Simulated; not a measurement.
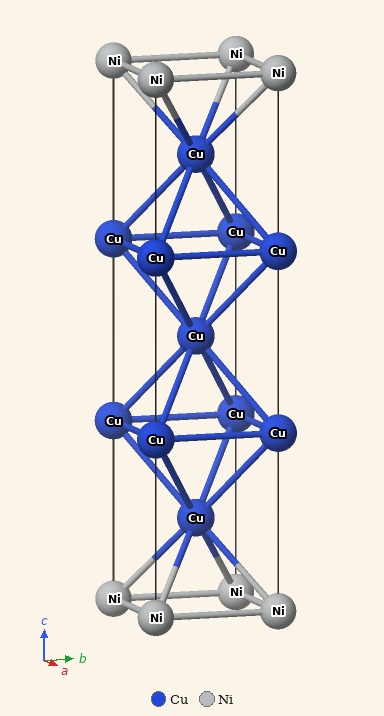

View slightly off an axis, drawn as a ball-and-stick model. Thin lines show the conventional unit cell, with boundary atoms drawn in all their periodic places. Cell: a = 2.56 Å, b = 2.56 Å, c = 10.76 Å, α = 90.00°, β = 90.00°, γ = 90.00°.

The initial geometry was a structure type filled with these elements by a generator (whether the compound takes this form wasn't checked). Earlier steps of the study, as a rule a relaxation of our own, may have changed the cell and positions, so they can lie some per cent off the listed ones. A calculation with the program used it as input.

Question: Give a description of the structure.

Answer: The solid is Cu₅Ni. The structure has P4/mmm (No. 123) symmetry and a primitive tetragonal lattice. The cell has 6 atoms, namely 5 Cu, 1 Ni. Ni bonds to eight Cu and four Ni in a cuboctahedral arrangement (about 2.5 Å to Cu, 2.6 Å to Ni). Cu takes three kinds of site: 2h with eight Cu and four Ni in a cuboctahedral arrangement (about 2.6 Å to Cu, 2.5 Å to Ni); 2g with twelve Cu in a cuboctahedral arrangement at about 2.6 Å; 1d with twelve Cu in a cuboctahedral arrangement at about 2.6 Å. The bonds build a three-dimensional framework.

Theory: DFT PBE, scalar-relativistic, plane waves, PAW. Numerical settings: a kinetic-energy cutoff of 420 eV, the zone sampled with 14×14×4 points, Gaussian smearing of 0.1 eV, no spin polarisation (a spin-restricted run, not always the ground state).

Question: What is the electronic character?

Answer: A metal: bands cross the Fermi level.

Question: Predict the Bader charges.

Answer: Cu +0.01 e; Ni -0.05 e.

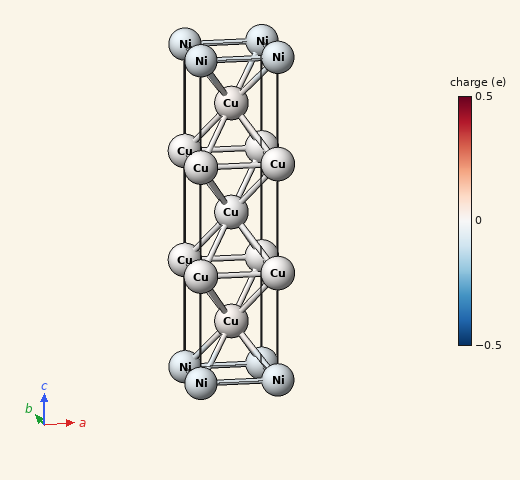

The atoms coloured by those charges. The run's cell of 6 atoms is drawn.

Question: Does this geometry sit at a stationary point of the energy?

Answer: Yes. All forces vanish to within 0.01 eV/Å. The pressure is 0.0 GPa, close to zero.
